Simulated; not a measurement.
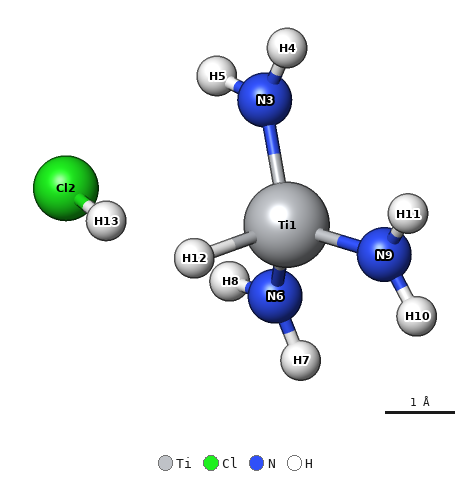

The starting structure (ball-and-stick view, seen at a tilt; atoms are numbered from 1 in the order of the input). Sticks mark near contacts. Bond lengths as drawn: Cl–H 1.35 Å, H–N 1.03 Å, H–Ti 1.71 Å and N–Ti 1.87 to 1.88 Å.

TiN3H8Cl: geometry relaxation (part 1 of 2)

TiN3H8Cl, computed with RKS PBE/def2-SVP.

It belongs to a series of runs on one base structure; here: end point B relaxed. Figures and captions count atoms from 1; the log counts them from 0 in places.

The input
```yaml
crystal:
  periodic: [false, false, false]
  atoms:
    - { symbol: Ti, position_ang: [-0.412306, -0.257993, -0.445323] }
    - { symbol: Cl, position_ang: [0.485839, 1.704417, 2.399271] }
    - { symbol: "N", position_ang: [1.43681, -0.349982, -0.152646] }
    - { symbol: H, position_ang: [2.057955, -1.1516, -0.320351] }
    - { symbol: H, position_ang: [1.933553, 0.372819, 0.385539] }
    - { symbol: "N", position_ang: [-1.135971, 1.458607, -0.653119] }
    - { symbol: H, position_ang: [-2.048203, 1.69203, -1.063972] }
    - { symbol: H, position_ang: [-0.755095, 2.282918, -0.171784] }
    - { symbol: "N", position_ang: [-1.105626, -1.574869, -1.587652] }
    - { symbol: H, position_ang: [-2.020319, -1.551668, -2.053604] }
    - { symbol: H, position_ang: [-0.672737, -2.494705, -1.743499] }
    - { symbol: H, position_ang: [-1.031389, -0.729043, 1.082159] }
    - { symbol: H, position_ang: [-0.219712, 0.599069, 2.074082] }
basis:
  gaussian: { orbitals: def2-SVP }
hamiltonian:
  xc: pbe
relax:
  f_tol: 0.03
  max_steps: 50
```

Machine: 4 threads of Intel Xeon (Sapphire Rapids), 16 GiB of memory available, shared host.

Launched with:
```bash
dft run input.yaml --threads 4 --pin off --max-ram 5120MiB --backend cpu --events-out ev --progress --plain --runs-dir out
```

Log
```
The last accepted step is kept in [file] (removed where the run ends without a failure and the disk answers)
Engine: dft, x86_64-unknown-linux-gnu
Functional definition: PBE
  parameter kappa = 0.804
  parameter beta = 0.06672455060314922
  exchange = pbe_x(kappa = kappa, mu = beta*pi^2/3)
  correlation = pbe_c(beta = beta)
1555 factors; their error is unknown
mean field evaluation 1: about -40190.2022 eV, gradient 1.1e2 eV
mean field evaluation 2: about -39838.8577 eV, gradient 4.0e2 eV
mean field evaluation 4: about -40182.7914 eV, gradient 1.3e2 eV
mean field evaluation 8: about -40213.7841 eV, gradient 2.1e-1 eV
mean field -40213.78423970 eV, -1477.8293129269 hartree, gradient 1.7e-5 eV, S^2 0.000000; 0 other end points of the search recorded, 0 dependent functions left out
the calculation of the forces begins
reference -40213.78431800 eV, -1477.8293158046 hartree; 34, 34 occupied and 97, 97 virtual orbitals, 1555 factors
relax step   1: F+E_penalty+E_count = -40213.78423970 eV  Δ(F+E_penalty+E_count) = +0.000e0 eV  max|allowed force component| = 5.446e-1 eV/Å  Δτ_max = 0.0000 Å  (47 SCF iters, accepted)
these checks for a lower state are left out or cut short: starts, cluster_reference, orbital_swaps, neighbouring_geometries, increment
1555 factors; their error is unknown
mean field evaluation 16: about -40213.8767 eV, gradient 1.1e-3 eV
mean field -40213.87668476 eV, -1477.8327102202 hartree, gradient 1.3e-5 eV, S^2 0.000000; 0 other end points of the search recorded, 0 dependent functions left out
[... from here on the field's lines of each further geometry are left out, up to the last ...]
relax step   2: F+E_penalty+E_count = -40213.87668476 eV  Δ(F+E_penalty+E_count) = -9.245e-2 eV  max|allowed force component| = 4.183e-1 eV/Å  Δτ_max = 0.1931 Å  (34 SCF iters, accepted)
relax step   3: F+E_penalty+E_count = -40213.85548801 eV  Δ(F+E_penalty+E_count) = +2.120e-2 eV  max|allowed force component| = 1.108e0 eV/Å  Δτ_max = 0.1915 Å  (33 SCF iters, rejected (line search))
relax step   4: F+E_penalty+E_count = -40213.90124585 eV  Δ(F+E_penalty+E_count) = -2.456e-2 eV  max|allowed force component| = 4.963e-1 eV/Å  Δτ_max = 0.0915 Å  (34 SCF iters, accepted)
relax step   5: F+E_penalty+E_count = -40213.92084978 eV  Δ(F+E_penalty+E_count) = -1.960e-2 eV  max|allowed force component| = 1.397e-1 eV/Å  Δτ_max = 0.0941 Å  (33 SCF iters, accepted)
relax step   6: F+E_penalty+E_count = -40213.93521510 eV  Δ(F+E_penalty+E_count) = -1.437e-2 eV  max|allowed force component| = 1.074e-1 eV/Å  Δτ_max = 0.0928 Å  (33 SCF iters, accepted)
relax step   7: F+E_penalty+E_count = -40213.94560348 eV  Δ(F+E_penalty+E_count) = -1.039e-2 eV  max|allowed force component| = 1.541e-1 eV/Å  Δτ_max = 0.0757 Å  (34 SCF iters, accepted)
relax step   8: F+E_penalty+E_count = -40213.98083648 eV  Δ(F+E_penalty+E_count) = -3.523e-2 eV  max|allowed force component| = 4.455e-1 eV/Å  Δτ_max = 0.1950 Å  (39 SCF iters, accepted)
relax step   9: F+E_penalty+E_count = -40214.02058545 eV  Δ(F+E_penalty+E_count) = -3.975e-2 eV  max|allowed force component| = 3.918e-1 eV/Å  Δτ_max = 0.0964 Å  (32 SCF iters, accepted)
relax step  10: F+E_penalty+E_count = -40214.12079088 eV  Δ(F+E_penalty+E_count) = -1.002e-1 eV  max|allowed force component| = 8.188e-1 eV/Å  Δτ_max = 0.1965 Å  (38 SCF iters, accepted)
relax step  11: F+E_penalty+E_count = -40214.28803688 eV  Δ(F+E_penalty+E_count) = -1.672e-1 eV  max|allowed force component| = 5.316e-1 eV/Å  Δτ_max = 0.1968 Å  (38 SCF iters, accepted)
relax step  12: F+E_penalty+E_count = -40214.43004798 eV  Δ(F+E_penalty+E_count) = -1.420e-1 eV  max|allowed force component| = 7.874e-1 eV/Å  Δτ_max = 0.1951 Å  (38 SCF iters, accepted)
relax step  13: F+E_penalty+E_count = -40214.57040516 eV  Δ(F+E_penalty+E_count) = -1.404e-1 eV  max|allowed force component| = 5.771e-1 eV/Å  Δτ_max = 0.1951 Å  (38 SCF iters, accepted)
relax step  14: F+E_penalty+E_count = -40214.68705936 eV  Δ(F+E_penalty+E_count) = -1.167e-1 eV  max|allowed force component| = 4.241e-1 eV/Å  Δτ_max = 0.2000 Å  (39 SCF iters, accepted)
relax step  15: F+E_penalty+E_count = -40214.75832977 eV  Δ(F+E_penalty+E_count) = -7.127e-2 eV  max|allowed force component| = 7.603e-1 eV/Å  Δτ_max = 0.1936 Å  (38 SCF iters, accepted)
relax step  16: F+E_penalty+E_count = -40214.82873001 eV  Δ(F+E_penalty+E_count) = -7.040e-2 eV  max|allowed force component| = 5.583e-1 eV/Å  Δτ_max = 0.1992 Å  (33 SCF iters, accepted)
relax step  17: F+E_penalty+E_count = -40214.93295491 eV  Δ(F+E_penalty+E_count) = -1.042e-1 eV  max|allowed force component| = 2.451e-1 eV/Å  Δτ_max = 0.1977 Å  (38 SCF iters, accepted)
relax step  18: F+E_penalty+E_count = -40215.01967011 eV  Δ(F+E_penalty+E_count) = -8.672e-2 eV  max|allowed force component| = 4.236e-1 eV/Å  Δτ_max = 0.1953 Å  (38 SCF iters, accepted)
relax step  19: F+E_penalty+E_count = -40215.10671748 eV  Δ(F+E_penalty+E_count) = -8.705e-2 eV  max|allowed force component| = 3.629e-1 eV/Å  Δτ_max = 0.1951 Å  (38 SCF iters, accepted)
relax step  20: F+E_penalty+E_count = -40215.17807321 eV  Δ(F+E_penalty+E_count) = -7.136e-2 eV  max|allowed force component| = 4.092e-1 eV/Å  Δτ_max = 0.1948 Å  (37 SCF iters, accepted)
relax step  21: F+E_penalty+E_count = -40215.22879006 eV  Δ(F+E_penalty+E_count) = -5.072e-2 eV  max|allowed force component| = 1.557e-1 eV/Å  Δτ_max = 0.2000 Å  (31 SCF iters, accepted)
relax step  22: F+E_penalty+E_count = -40215.23537356 eV  Δ(F+E_penalty+E_count) = -6.584e-3 eV  max|allowed force component| = 1.054e0 eV/Å  Δτ_max = 0.1973 Å  (31 SCF iters, accepted)
relax step  23: F+E_penalty+E_count = -40215.25823471 eV  Δ(F+E_penalty+E_count) = -2.286e-2 eV  max|allowed force component| = 8.595e-1 eV/Å  Δτ_max = 0.1947 Å  (31 SCF iters, accepted)
relax step  24: F+E_penalty+E_count = -40215.27682018 eV  Δ(F+E_penalty+E_count) = -1.859e-2 eV  max|allowed force component| = 1.854e-1 eV/Å  Δτ_max = 0.1533 Å  (31 SCF iters, accepted)
relax step  25: F+E_penalty+E_count = -40215.27667256 eV  Δ(F+E_penalty+E_count) = +1.476e-4 eV  max|allowed force component| = 1.362e-1 eV/Å  Δτ_max = 0.0998 Å  (32 SCF iters, rejected (line search))
relax step  26: F+E_penalty+E_count = -40215.28183483 eV  Δ(F+E_penalty+E_count) = -5.015e-3 eV  max|allowed force component| = 8.035e-2 eV/Å  Δτ_max = 0.0475 Å  (34 SCF iters, accepted)
relax step  27: F+E_penalty+E_count = -40215.28656807 eV  Δ(F+E_penalty+E_count) = -4.733e-3 eV  max|allowed force component| = 7.054e-2 eV/Å  Δτ_max = 0.0987 Å  (31 SCF iters, accepted)
relax step  28: F+E_penalty+E_count = -40215.28963548 eV  Δ(F+E_penalty+E_count) = -3.067e-3 eV  max|allowed force component| = 3.814e-1 eV/Å  Δτ_max = 0.1463 Å  (32 SCF iters, accepted)
relax step  29: F+E_penalty+E_count = -40215.30359740 eV  Δ(F+E_penalty+E_count) = -1.396e-2 eV  max|allowed force component| = 2.812e-1 eV/Å  Δτ_max = 0.0642 Å  (31 SCF iters, accepted)
relax step  30: F+E_penalty+E_count = -40215.32830140 eV  Δ(F+E_penalty+E_count) = -2.470e-2 eV  max|allowed force component| = 7.232e-1 eV/Å  Δτ_max = 0.1950 Å  (37 SCF iters, accepted)
relax step  31: F+E_penalty+E_count = -40215.33644376 eV  Δ(F+E_penalty+E_count) = -8.142e-3 eV  max|allowed force component| = 1.151e0 eV/Å  Δτ_max = 0.1934 Å  (39 SCF iters, accepted)
relax step  32: F+E_penalty+E_count = -40215.39497430 eV  Δ(F+E_penalty+E_count) = -5.853e-2 eV  max|allowed force component| = 4.900e-1 eV/Å  Δτ_max = 0.2000 Å  (38 SCF iters, accepted)
relax step  33: F+E_penalty+E_count = -40215.41394392 eV  Δ(F+E_penalty+E_count) = -1.897e-2 eV  max|allowed force component| = 3.879e-1 eV/Å  Δτ_max = 0.1534 Å  (32 SCF iters, accepted)
relax step  34: F+E_penalty+E_count = -40215.41898345 eV  Δ(F+E_penalty+E_count) = -5.040e-3 eV  max|allowed force component| = 7.906e-2 eV/Å  Δτ_max = 0.0464 Å  (31 SCF iters, accepted)
relax step  35: F+E_penalty+E_count = -40215.41905414 eV  Δ(F+E_penalty+E_count) = -7.070e-5 eV  max|allowed force component| = 1.542e-1 eV/Å  Δτ_max = 0.0495 Å  (32 SCF iters, accepted)
relax step  36: F+E_penalty+E_count = -40215.42089148 eV  Δ(F+E_penalty+E_count) = -1.837e-3 eV  max|allowed force component| = 3.037e-2 eV/Å  Δτ_max = 0.0491 Å  (31 SCF iters, accepted)
relax step  37: F+E_penalty+E_count = -40215.42163712 eV  Δ(F+E_penalty+E_count) = -7.456e-4 eV  max|allowed force component| = 1.830e-2 eV/Å  Δτ_max = 0.0615 Å  (33 SCF iters, accepted)
relax step  38: F+E_penalty+E_count = -40215.42259595 eV  Δ(F+E_penalty+E_count) = -9.588e-4 eV  max|allowed force component| = 4.058e-2 eV/Å  Δτ_max = 0.0781 Å  (33 SCF iters, accepted)
relax step  39: F+E_penalty+E_count = -40215.42377775 eV  Δ(F+E_penalty+E_count) = -1.182e-3 eV  max|allowed force component| = 9.757e-2 eV/Å  Δτ_max = 0.1596 Å  (31 SCF iters, accepted)
relax step  40: F+E_penalty+E_count = -40215.42477895 eV  Δ(F+E_penalty+E_count) = -1.001e-3 eV  max|allowed force component| = 1.229e-1 eV/Å  Δτ_max = 0.0741 Å  (31 SCF iters, accepted)
relax step  41: F+E_penalty+E_count = -40215.42607279 eV  Δ(F+E_penalty+E_count) = -1.294e-3 eV  max|allowed force component| = 1.806e-1 eV/Å  Δτ_max = 0.1075 Å  (31 SCF iters, accepted)
relax step  42: F+E_penalty+E_count = -40215.42712151 eV  Δ(F+E_penalty+E_count) = -1.049e-3 eV  max|allowed force component| = 1.483e-1 eV/Å  Δτ_max = 0.0515 Å  (32 SCF iters, accepted)
relax step  43: F+E_penalty+E_count = -40215.42821348 eV  Δ(F+E_penalty+E_count) = -1.092e-3 eV  max|allowed force component| = 9.842e-2 eV/Å  Δτ_max = 0.0749 Å  (33 SCF iters, accepted)
relax step  44: F+E_penalty+E_count = -40215.42912534 eV  Δ(F+E_penalty+E_count) = -9.119e-4 eV  max|allowed force component| = 2.780e-2 eV/Å  Δτ_max = 0.1390 Å  (32 SCF iters, accepted)
relax step  45: F+E_penalty+E_count = -40215.42941746 eV  Δ(F+E_penalty+E_count) = -2.921e-4 eV  max|allowed force component| = 1.183e-2 eV/Å  Δτ_max = 0.0543 Å  (33 SCF iters, accepted)
the calculation of the forces begins
reference -40215.42957149 eV, -1477.8897777551 hartree; 34, 34 occupied and 97, 97 virtual orbitals, 1555 factors
relax step  46: F+E_penalty+E_count = -40215.42947848 eV  Δ(F+E_penalty+E_count) = -6.103e-5 eV  max|allowed force component| = 5.172e-3 eV/Å  Δτ_max = 0.0350 Å  (33 SCF iters, accepted)
```

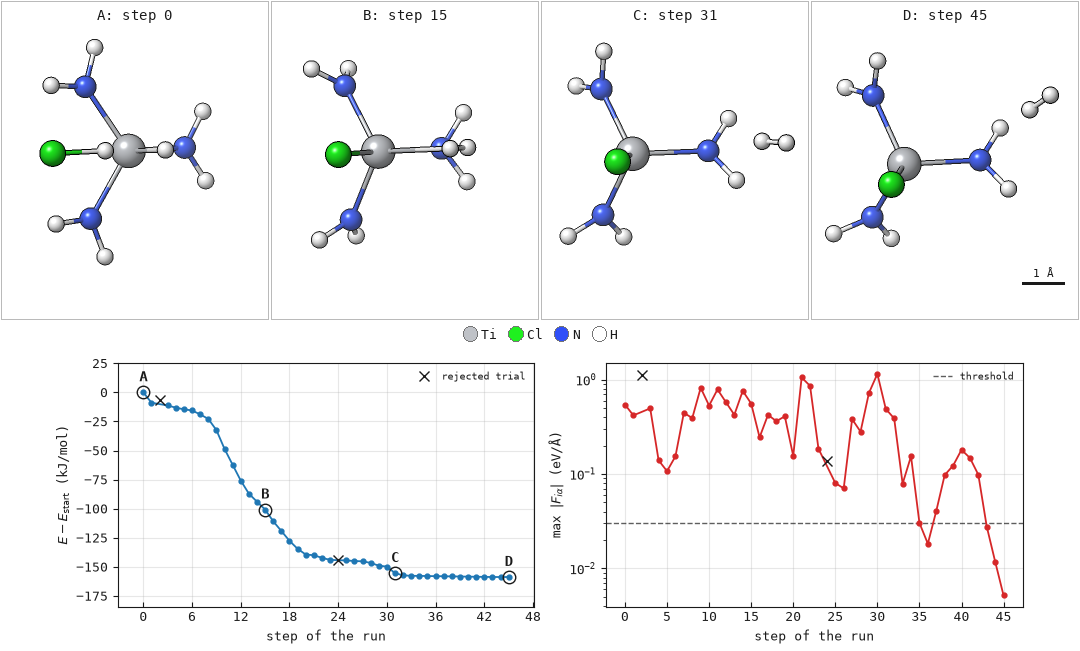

Frames of the relaxation (ball-and-stick view, seen at a tilt) above the curves, on which the letters mark them (the first geometry is step 0 here and step 1 in the log).

Run time: the PBE/def2-SVP relaxation behind this (13 atoms in its input) took 60 s on 4 threads of Intel Xeon Platinum 8488C (Sapphire Rapids). The machine was shared, and the program was a development build.
